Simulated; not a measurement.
# In16SbAs15: levels at named points, part 2 of 4

Aim: the gap, band edges and levels at named points of In16SbAs15.

DFT PBEsol, scalar-relativistic, plane waves, PAW. Earlier steps stand in the parts before.

## Step 3: Coarse relaxation

Input file input.yaml:

```yaml
crystal:
  lattice:
    - [-6.05528665, -6.05528665, 6.05528665]
    - [6.05528665, 6.05528665, 6.05528665]
    - [-6.05528665, 6.05528665, -6.05528665]
  atoms:
    - { symbol: In, position: [0.0, 0.0, 0.0] }
    - { symbol: In, position: [0.25, 0.0, 0.75] }
    - { symbol: In, position: [0.0, 0.25, 0.75] }
    - { symbol: In, position: [0.5, 0.0, 0.5] }
    - { symbol: In, position: [0.25, 0.25, 0.5] }
    - { symbol: In, position: [0.0, 0.5, 0.5] }
    - { symbol: In, position: [0.75, 0.0, 0.25] }
    - { symbol: In, position: [0.5, 0.25, 0.25] }
    - { symbol: In, position: [0.25, 0.5, 0.25] }
    - { symbol: In, position: [0.0, 0.75, 0.25] }
    - { symbol: In, position: [0.75, 0.25, 0.0] }
    - { symbol: In, position: [0.5, 0.5, 0.0] }
    - { symbol: In, position: [0.25, 0.75, 0.0] }
    - { symbol: In, position: [0.75, 0.5, 0.75] }
    - { symbol: In, position: [0.5, 0.75, 0.75] }
    - { symbol: In, position: [0.75, 0.75, 0.5] }
    - { symbol: Sb, position: [0.0, 0.25, 0.0] }
    - { symbol: As, position: [0.25, 0.25, 0.75] }
    - { symbol: As, position: [0.0, 0.5, 0.75] }
    - { symbol: As, position: [0.5, 0.25, 0.5] }
    - { symbol: As, position: [0.25, 0.5, 0.5] }
    - { symbol: As, position: [0.0, 0.75, 0.5] }
    - { symbol: As, position: [0.75, 0.25, 0.25] }
    - { symbol: As, position: [0.5, 0.5, 0.25] }
    - { symbol: As, position: [0.25, 0.75, 0.25] }
    - { symbol: As, position: [0.0, 0.0, 0.25] }
    - { symbol: As, position: [0.75, 0.5, 0.0] }
    - { symbol: As, position: [0.5, 0.75, 0.0] }
    - { symbol: As, position: [0.25, 0.0, 0.0] }
    - { symbol: As, position: [0.75, 0.75, 0.75] }
    - { symbol: As, position: [0.5, 0.0, 0.75] }
    - { symbol: As, position: [0.75, 0.0, 0.5] }
basis:
  ecutwfc: 420
kpoints:
  mp_grid: { grid: [4, 4, 4] }
hamiltonian:
  xc: pbesol
scf:
  occupations: { method: gaussian, width: 0.1 }
output:
  forces: true
  stress: true
  eigenvalues: true
relax:
  adjacent_minimum: "off"
  f_tol: 0.05
  max_steps: 80
  cell: { stress_tol: 0.5 }
```

Run with:

```sh
$ dft run input.yaml --threads 8 --pin off --max-ram 22528MiB --backend cpu --events-out ev --progress --plain --runs-dir out
```

Output:

```text
Warning: RAYON_NUM_THREADS=8 ignored (pool sized by the plan → 8); use --threads N
Engine: dft, aarch64-unknown-linux-gnu
Pseudopotentials: kind: paw
Pseudopotential: In, paw, valence charge 13, recommended cutoff 420 eV (normal), In.paw
Pseudopotential: Sb, paw, valence charge 15, recommended cutoff 420 eV (normal), Sb.paw
Pseudopotential: As, paw, valence charge 15, recommended cutoff 420 eV (normal), As.paw
Functional definition: PBEsol
  exchange = pbesol_x
  correlation = pbesol_c
Crystal: 32 atoms, lattice volume = 888.105 Å³
Basis set: ecut = 420 eV, 17357 PW (Γ), exchange–correlation on 144×144×144 points (8 copies of the dense FFT grid, shifted against one another)
Bands: 269, of which v1, the nominal top of the filled ones, is band 224 counted from 1 (223 counted from 0)
Symmetry: 24 space group operations
Space group: I-43m (ITA 217), of the structure as read, at distance tolerance 9.6e-5 Å
k-points: 8 of 64 (time reversal used)
Non-local potential: In, projectors of the file, l = 0: 2, l = 1: 2, l = 2: 2, l = 3: 2
Non-local potential: Sb, projectors of the file, l = 0: 2, l = 1: 2, l = 2: 2, l = 3: 2
Non-local potential: As, projectors of the file, l = 0: 2, l = 1: 2, l = 2: 3, l = 3: 1
PAW form: soft (Blöchl's): semilocal exchange-correlation on the pseudo side does not see the compensation charge
PAW frozen core: In, regenerated for the run's functional, and the local potential with it (the file was generated under x = pbe(κ = 0.804, μ = 0.2195149727645171), c = pbe(β = 0.06672455060314922))
PAW frozen core: Sb, regenerated for the run's functional, and the local potential with it (the file was generated under x = pbe(κ = 0.804, μ = 0.2195149727645171), c = pbe(β = 0.06672455060314922))
PAW frozen core: As, regenerated for the run's functional, and the local potential with it (the file was generated under x = pbe(κ = 0.804, μ = 0.2195149727645171), c = pbe(β = 0.06672455060314922))
PAW one-centre angular grid: In, 590 points (default); XC on 64 Gauss nodes
PAW one-centre angular grid: Sb, 590 points (default); XC on 64 Gauss nodes
PAW one-centre angular grid: As, 590 points (default); XC on 64 Gauss nodes
Initial density: superposition of atomic densities (neutral atoms: chi_scale 0, normalization atom), corrected by the library's trained network
Initial wavefunctions: pseudopotential atomic-orbital guess
Functional: x = pbesol(κ = 0.804, μ = 0.12345679012345678), c = pbesol(β = 0.046)
SCF iter   1: F=—  HF=-167015.599500 eV  |F-HF|=—  |Δ(HF+E_count)|=         —  Δρ=4.70e-3  dr2=3.04e-1  ethr=1.77e-3  ⟨swp⟩=5.9  Hψ=8571  notcnv=0  defer=32
preconditioner: auto → Resta (q_TF=auto, 2.434 Å⁻¹)  ε∞=3.4  [insulator: Δε(μ)=0.763 eV  Ē_g=13.718 eV  σ=0.100 eV  W_gap=0.82  n_scr=224 (ndim 8)  ℏωp=21.1 eV  f_vac=0.102  D(μ)=0.79/eV (n_scr^D=0)  ε∞_Penn≈3.4]
SCF iter   2: F=—  HF=-167015.509143 eV  |F-HF|=—  |Δ(HF+E_count)|=   9.04e-2  Δρ=1.96e-3  dr2=5.75e-2  ethr=6.80e-5  ⟨swp⟩=2.8  Hψ=3937  notcnv=0  defer=63
SCF iter   3: F=—  HF=-167015.497329 eV  |F-HF|=—  |Δ(HF+E_count)|=   1.18e-2  Δρ=5.49e-4  dr2=5.11e-3  ethr=1.28e-5  ⟨swp⟩=2.0  Hψ=2333  notcnv=0  defer=63
SCF iter   4: F=—  HF=-167015.498149 eV  |F-HF|=—  |Δ(HF+E_count)|=   8.20e-4  Δρ=2.40e-4  dr2=7.89e-4  ethr=1.14e-6  ⟨swp⟩=2.8  Hψ=3411  notcnv=0  defer=63
SCF iter   5: F=—  HF=-167015.498755 eV  |F-HF|=—  |Δ(HF+E_count)|=   6.06e-4  Δρ=4.59e-5  dr2=2.37e-5  ethr=1.76e-7  ⟨swp⟩=2.0  Hψ=3534  notcnv=0  defer=63
SCF iter   6: F=—  HF=-167015.498606 eV  |F-HF|=—  |Δ(HF+E_count)|=   1.49e-4  Δρ=1.45e-5  dr2=1.77e-6  ethr=5.29e-9  ⟨swp⟩=2.0  Hψ=3630  notcnv=0  defer=63
SCF iter   7: F=—  HF=-167015.498607 eV  |F-HF|=—  |Δ(HF+E_count)|=   7.06e-7  Δρ=3.61e-6  dr2=1.68e-7  ethr=3.95e-10  ⟨swp⟩=2.0  Hψ=3630  notcnv=0  defer=63
SCF iter   8: F=-167015.498607 eV  HF=-167015.498607 eV  |F-HF|=4.37e-10  |Δ(HF+E_count)|=   5.01e-8  Δρ=9.90e-7  dr2=1.12e-8  ethr=2.23e-11  ⟨swp⟩=10.9  Hψ=10862  notcnv=0
SCF 1 converged in 8 iterations: F = -167015.498607 eV  dr2 = 1.12e-8
relax step   1: F+E_penalty+E_count = -167015.49860695 eV  Δ(F+E_penalty+E_count) = +0.000e0 eV  max|allowed force component| = 7.561e-1 eV/Å  Δτ_max = 0.0000 Å  P = +1.846 GPa  Ω = 888.105 Å³  (8 SCF iters, dr2 threshold 1.00e-7 eV, accepted)
[... 14 lines left out ...]
relax step   2: F+E_penalty+E_count = -167015.85093343 eV  Δ(F+E_penalty+E_count) = -3.523e-1 eV  max|allowed force component| = 3.159e-1 eV/Å  Δτ_max = 0.1974 Å  P = -0.620 GPa  Ω = 924.930 Å³  energy of the carried Pulay correction = -7.111e-3 eV  (7 SCF iters, dr2 threshold 3.20e-6 eV, accepted)
[... 11 lines left out ...]
relax step   3: F+E_penalty+E_count = -167015.95138820 eV  Δ(F+E_penalty+E_count) = -1.005e-1 eV  max|allowed force component| = 5.987e-2 eV/Å  Δτ_max = 0.0528 Å  P = -0.095 GPa  Ω = 915.712 Å³  energy of the carried Pulay correction = -5.358e-3 eV  (6 SCF iters, dr2 threshold 3.20e-6 eV, accepted)
[... 10 lines left out ...]
relax step   4: F+E_penalty+E_count = -167015.95663736 eV  Δ(F+E_penalty+E_count) = -5.249e-3 eV  max|allowed force component| = 6.449e-3 eV/Å  Δτ_max = 0.0134 Å  P = +0.003 GPa  Ω = 914.097 Å³  energy of the carried Pulay correction = -5.049e-3 eV  (6 SCF iters, dr2 threshold 2.24e-7 eV, accepted)
[... 7 lines left out ...]
relax step   5: F+E_penalty+E_count = -167015.96171894 eV  Δ(F+E_penalty+E_count) = -5.082e-3 eV  max|allowed force component| = 6.454e-3 eV/Å  Δτ_max = 0.0000 Å  P = +0.002 GPa  Ω = 914.097 Å³  stress off target by 2.06e-3 GPa  SCF on the basis re-selected at this cell (its energy is not comparable with the rows above)  (4 SCF iters)
basis re-selected at this cell: Δ(F+E_penalty+E_count) = -5.082e-3 eV, ΔP = -0.001 GPa vs the last step (what re-selecting the basis moved, of the pressure what is left beyond the Pulay correction that the steps carried, after the strain that the cell walked since its last selection, with what the two solves' SCF thresholds leave and, on support functions, any second-order correction that the steps lacked; it is no measure of the basis error at this ecutwfc). This SCF's stress stands 2.06e-3 GPa from its target on what of the cell is left free (relax.cell.stress_tol is 5.00e-1 GPa) and its largest allowed force component is 6.45e-3 eV/Å (relax.f_tol is 5.00e-2 eV/Å): within both
SCF converged after 4 iterations
Free energy (F): -167015.961719 eV
Harris-Foulkes:  -167015.961719 eV  (|F-HF|=6.52e-9)
Internal energy: -167015.957695 eV  (E = F + TS)
E sigma→0 (E₀):  -167015.959707 eV
Entropy (-TS):   -0.004024 eV (-0.126 meV/atom)
Fermi energy:    7.503114 eV
--- Per-component energies (eV) ---
  E_band       = -5098.632695
  E_kinetic    = 5651.115895
  E_local      = -52854.541700  (includes V_loc(G=0)·N_el)
  E_nonlocal   = -3763.626083
  E_hartree    = 25317.667290
  E_xc         = -4727.979286
  E_vxc        = -2877.140486  (∫ρ·V_xc dr)
  E_paw        = -96749.534457  (= ΣΔE_a)
  E_vpaw       = -1889.762522  (= ΣTr[D̂ρ^β])
  E_aug_tail   = 0.000519  (compensation charges beyond the density's cutoff)
  E_ewald      = -39907.662601
  E_core_change = 18.602727  (= ΣΔE_core)
  E_smearing   = -0.004024  (= −TS)
  E_closure    = -0.000000  (closes the sum)
  Σ components = -167015.961719   (vs F -167015.961719, Δ=0.00e0)
--- Forces (eV/Å), atoms counted from 1 ---
  atom   1  In     0.00645400     0.00645400     0.00645400
  atom   2  In     0.00042478     0.00082454    -0.00042478
  atom   3  In    -0.00645400     0.00645400    -0.00645400
  atom   4  In    -0.00082454     0.00042478     0.00042478
  atom   5  In     0.00082454    -0.00042478     0.00042478
  atom   6  In     0.00042478    -0.00082454     0.00042478
  atom   7  In     0.00042478    -0.00042478     0.00082454
  atom   8  In     0.00082454     0.00042478    -0.00042478
  atom   9  In     0.00645400    -0.00645400    -0.00645400
  atom  10  In    -0.00042478    -0.00082454    -0.00042478
  atom  11  In    -0.00645400    -0.00645400     0.00645400
  atom  12  In     0.00042478     0.00042478    -0.00082454
  atom  13  In    -0.00042478    -0.00042478    -0.00082454
  atom  14  In    -0.00082454    -0.00042478    -0.00042478
  atom  15  In    -0.00042478     0.00042478     0.00082454
  atom  16  In    -0.00042478     0.00082454     0.00042478
  atom  17  Sb    -0.00000000     0.00000000     0.00000000
  atom  18  As    -0.00106668    -0.00058205     0.00058205
  atom  19  As     0.00058205     0.00106668     0.00058205
  atom  20  As     0.00000000     0.00000000     0.00000000
  atom  21  As    -0.00058205     0.00058205    -0.00106668
  atom  22  As     0.00000000     0.00000000    -0.00000000
  atom  23  As    -0.00106668     0.00058205    -0.00058205
  atom  24  As    -0.00058205    -0.00106668     0.00058205
  atom  25  As     0.00106668     0.00058205     0.00058205
  atom  26  As    -0.00058205     0.00106668    -0.00058205
  atom  27  As     0.00058205     0.00058205     0.00106668
  atom  28  As     0.00000000     0.00000000     0.00000000
  atom  29  As    -0.00058205    -0.00058205     0.00106668
  atom  30  As     0.00106668    -0.00058205    -0.00058205
  atom  31  As     0.00058205    -0.00106668    -0.00058205
  atom  32  As     0.00058205    -0.00058205    -0.00106668
  max |Σ_I F_I| component: 6.55e-17 eV/Å
--- Stress (GPa, compression-positive) ---
        0.002064      -0.000000      -0.000000
       -0.000000       0.002064       0.000000
       -0.000000      -0.000000       0.002064
  P = ⅓ Tr σ = 0.0021 GPa (0.021 kbar)
--- Band table (eV; the first three rows and the last of 8) ---
  k-point 0: bands = ["-27.6025", "-27.6025", "-27.6025", "-27.6024", "-27.6024", "-27.6024", "-27.6024", "-27.6024", "-27.6023", "-27.6022", "-27.6022", "-27.6022", "-27.5996", "-27.5996", "-27.5996", "-27.5995", "-27.5995", "-27.5995", "-27.5995", "-27.5994", "-27.5994", "-27.5993", "-27.5993", "-27.5993", "-27.5989", "-27.5989", "-27.5989", "-27.5989", "-27.5989", "-27.5989", "-27.5989", "-27.5988", "-27.5988", "-27.5988", "-27.5988", "-27.5988", "-27.5934", "-27.5933", "-27.5933", "-27.5933", "-27.5933", "-27.5933", "-27.5933", "-27.5933", "-27.5933", "-27.5933", "-27.5932", "-27.5932", "-27.5920", "-27.5920", "-27.5920", "-27.5920", "-27.5920", "-27.5920", "-27.5907", "-27.5907", "-27.5906", "-27.5906", "-27.5906", "-27.5905", "-27.5905", "-27.5905", "-27.5905", "-27.5905", "-27.5905", "-27.5902", "-27.5891", "-27.5891", "-27.5891", "-27.5853", "-27.5853", "-27.5853", "-27.5816", "-27.5816", "-27.5816", "-20.7080", "-20.7080", "-20.7080", "-20.6887", "-20.6887", "-7.0700", "-7.0618", "-7.0618", "-7.0223", "-7.0223", "-7.0122", "-7.0122", "-7.0122", "-7.0047", "-7.0047", "-7.0047", "-6.9980", "-6.9980", "-6.9980", "-6.9164", "-6.8945", "-6.8945", "-6.8945", "-6.8679", "-6.8672", "-6.8672", "-6.8672", "-6.8644", "-6.8644", "-6.8644", "-6.8642", "-6.8642", "-6.8622", "-6.8622", "-6.8622", "-6.8583", "-6.8508", "-6.8508", "-6.8508", "-6.8501", "-6.8501", "-6.8501", "-6.8333", "-6.8333", "-6.8333", "-6.8278", "-6.8278", "-6.8145", "-6.8145", "-6.8145", "-6.8078", "-6.8078", "-6.8078", "-6.8074", "-6.8074", "-6.8074", "-6.7863", "-6.7863", "-6.7863", "-6.7863", "-6.7830", "-6.7830", "-6.7823", "-6.7823", "-6.7823", "-6.7817", "-6.7817", "-6.7817", "-6.7796", "-6.7793", "-6.7793", "-6.7778", "-6.7778", "-6.7778", "-6.7711", "-6.7711", "-6.7711", "-6.7450", "-6.7450", "-6.7450", "-6.7417", "-6.7417", "-6.7365", "-6.7365", "-6.7365", "-4.3009", "-3.0332", "-3.0332", "-3.0332", "-3.0301", "-3.0301", "-3.0192", "-3.0192", "-3.0192", "-2.9935", "-2.9935", "-2.9935", "-2.6225", "-2.4252", "-2.4252", "-1.5896", "1.6297", "1.6297", "1.6297", "2.4255", "2.4255", "2.4255", "2.4565", "2.4565", "2.4624", "2.4624", "2.4624", "2.5011", "2.5011", "2.5011", "2.6866", "4.5891", "4.5891", "4.6216", "4.6216", "4.6216", "4.6287", "4.6287", "4.6287", "4.6391", "4.7242", "4.7242", "4.7242", "5.1395", "5.1395", "5.1395", "5.1694", "5.1694", "5.1694", "6.3259", "6.3259", "6.3259", "6.3440", "6.3666", "6.3666", "6.3666", "6.3996", "6.3996", "6.5384", "6.5384", "6.5384", "7.0156", "7.4346", "7.4346", "7.4346", "8.8428", "8.8981", "8.8981", "9.3499", "9.3499", "9.3499", "9.8043", "9.8043", "9.8043", "9.8115", "9.8115", "9.8115", "9.8967", "9.8967", "9.9187", "9.9187", "9.9187", "10.1500", "11.2213", "11.2213", "11.2213", "12.1512", "12.1512", "12.1512", "12.2507", "12.2507", "12.2544", "12.2775", "12.2775", "12.2775", "12.3011", "12.3011", "12.3011", "12.5185", "12.5185", "12.5185", "12.5231", "12.5231", "12.5231", "12.5583", "12.5583", "12.6792", "12.6792", "12.6792"]
[... 3 lines left out ...]
--- Relaxed structure (4 steps of the walk, 4 accepted, 1 SCFs on fresh bases) ---
  F+E_penalty+E_count = -167015.96171894 eV   max|allowed force component| = 6.454e-3 eV/Å   (the final SCF, on the basis selected at the relaxed cell)
  cell:  # Å, volume = 914.0973 Å³
    - [-6.113794174143297, -6.113794174143297, 6.113794174143297]
    - [6.113794174143297, 6.113794174143297, 6.113794174143297]
    - [-6.113794174143297, 6.113794174143297, -6.113794174143297]
  atoms:
    - { symbol: In, position: [1.734723475976807e-18, -0.012501811687755467, 1.734723475976807e-18] }
    - { symbol: In, position: [0.24794358199198224, -0.0010065941810303292, 0.7489934058189698] }
    - { symbol: In, position: [0.0, 0.24999999999999992, 0.7374981883122446] }
    - { symbol: In, position: [0.5010498238269875, 0.002056418008017782, 0.5010498238269875] }
    - { symbol: In, position: [0.25100659418103033, 0.25000000000000006, 0.4989501761730126] }
    - { symbol: In, position: [0.0, 0.5010065941810304, 0.4989501761730126] }
    - { symbol: In, position: [0.7489934058189698, -0.0010065941810303292, 0.24794358199198224] }
    - { symbol: In, position: [0.4989501761730126, 0.25000000000000006, 0.25100659418103033] }
    - { symbol: In, position: [0.26250181168775555, 0.5125018116877555, 0.2625018116877555] }
    - { symbol: In, position: [0.0, 0.7489501761730127, 0.25100659418103033] }
    - { symbol: In, position: [0.7374981883122446, 0.24999999999999992, 0.0] }
    - { symbol: In, position: [0.4989501761730126, 0.5010065941810304, 0.0] }
    - { symbol: In, position: [0.25100659418103033, 0.7489501761730127, 0.0] }
    - { symbol: In, position: [0.7489934058189699, 0.4979435819919823, 0.7489934058189698] }
    - { symbol: In, position: [0.5010498238269876, 0.7510498238269876, 0.7520564180080179] }
    - { symbol: In, position: [0.7520564180080179, 0.7510498238269876, 0.5010498238269876] }
    - { symbol: Sb, position: [0.0, 0.25, 0.0] }
    - { symbol: As, position: [0.2519989225300219, 0.24999999999999997, 0.7482103956913567] }
    - { symbol: As, position: [0.0, 0.5019989225300219, 0.7482103956913568] }
    - { symbol: As, position: [0.5000000000000001, 0.25, 0.5] }
    - { symbol: As, position: [0.2517896043086434, 0.5017896043086435, 0.5037885268386653] }
    - { symbol: As, position: [0.0, 0.7500000000000001, 0.5000000000000001] }
    - { symbol: As, position: [0.7482103956913567, 0.24999999999999994, 0.2519989225300218] }
    - { symbol: As, position: [0.5037885268386653, 0.5017896043086435, 0.2517896043086434] }
    - { symbol: As, position: [0.25178960430864344, 0.7537885268386654, 0.25178960430864344] }
    - { symbol: As, position: [0.0, -0.001789604308643361, 0.25199892253002176] }
    - { symbol: As, position: [0.7482103956913568, 0.5019989225300219, 0.0] }
    - { symbol: As, position: [0.5000000000000001, 0.7500000000000001, 0.0] }
    - { symbol: As, position: [0.25199892253002176, -0.001789604308643361, 0.0] }
    - { symbol: As, position: [0.7480010774699783, 0.7462114731613348, 0.7480010774699783] }
    - { symbol: As, position: [0.49621147316133485, -0.0019989225300217767, 0.7480010774699783] }
    - { symbol: As, position: [0.7480010774699783, -0.0019989225300217767, 0.49621147316133485] }
```

It took 3.8 min on 8 threads of Arm Neoverse V2, shared host; peak memory 6.9 GiB.

The steps of the relaxation:

| step | E - E(step 1) (eV/cell) | largest force component (eV/Å) | pressure (GPa) | volume (Å³) |
| --- | --- | --- | --- | --- |
| 1 | 0.0000 | 0.7561 | 1.85 | 888.10 |
| 2 | -0.3523 | 0.3159 | -0.62 | 924.93 |
| 3 | -0.4528 | 0.0599 | -0.10 | 915.71 |
| 4 | -0.4580 | 0.0064 | 0.00 | 914.10 |
| 5 | -0.4631 | 0.0065 | 0.00 | 914.10 |

Step 1 is the start. Step 5 repeats the geometry before it on a plane-wave basis chosen anew for that cell, so its energy need not be comparable with the rows above.

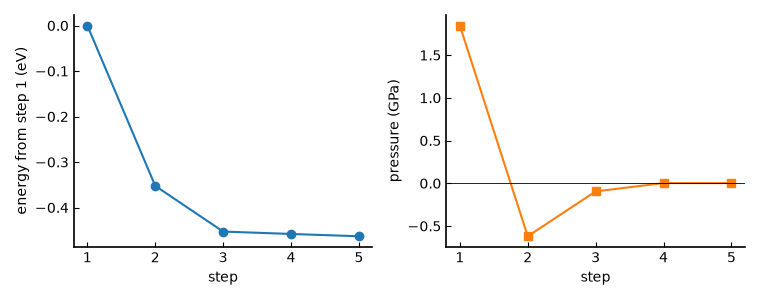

Energy and pressure along the relaxation.

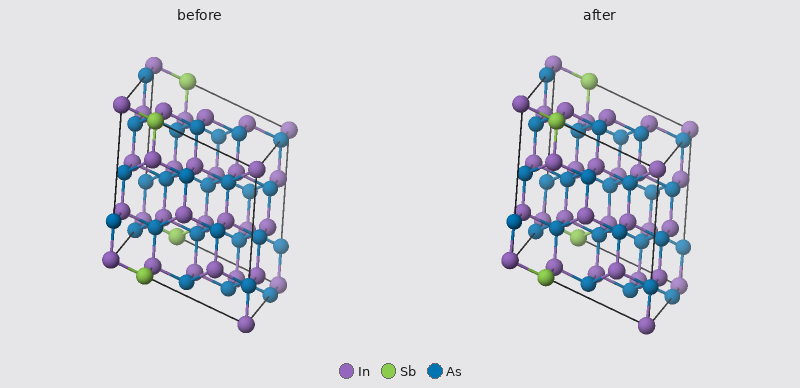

Before and after, at one scale.

|  | before | after | change |
| --- | --- | --- | --- |
| a (Å) | 10.488 | 10.589 | +1.0 % |
| b (Å) | 10.488 | 10.589 | +1.0 % |
| c (Å) | 10.488 | 10.589 | +1.0 % |
| volume (Å³/atom) | 27.75 | 28.57 | +2.9 % |
| shortest distance (Å) | 2.622 | 2.633 | +0.4 % |
| space group (0.01 Å) | I-43m | I-43m | same |

Forces and stress were held to the start's 24 operations: a distortion of lower symmetry was not tested.

[end of part 2 of 4]
